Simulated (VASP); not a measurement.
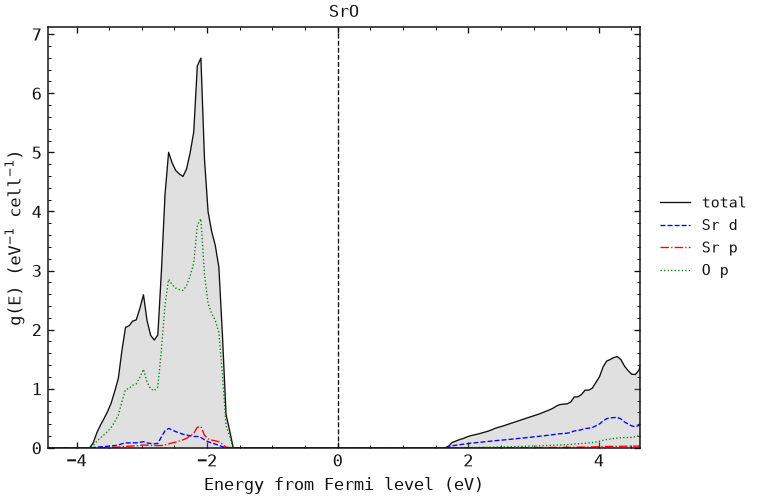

Density of states. Energies are counted from the Fermi level. The partial curves are projected inside the PAW spheres; the rest of the total lies in parts that aren't drawn and between the spheres.

System: rocksalt SrO, space group Fm-3m (No. 225), 2 atoms in the primitive cell; cubic a = 5.160 Å.

Method: PBE, VASP PAW PBE potentials, release 64 (Sr_sv, O), no spin polarisation, no spin-orbit coupling, 12×12×12 k mesh in the self-consistent step, 520 eV cutoff, Fermi-Dirac smearing of 0.05 eV (VASP).

### Metal or insulator, going by the density of states?

There is a gap; over the k points computed it is 3.27 eV.

### Which states form the top of the valence band?

By projected weight, the top eV of the valence band is O p (89 %).

### Where is the tallest peak in the window, and which states make it?

The tallest peak in the window is at −2.1 eV; by projected weight it is O p (88 %).

The density of states was taken on a 18×18×18 mesh with the tetrahedron method. LDA, GGA and most meta-GGA functionals understate gaps.

Cost: the VASP run behind this (2 atoms in its input) needed 78 s on one MPI rank of Intel Xeon Platinum 8375C (Ice Lake). Launch command: `mpirun -np 1 vasp_std > vasp.out`. The host was shared with other jobs, which can slow a run.
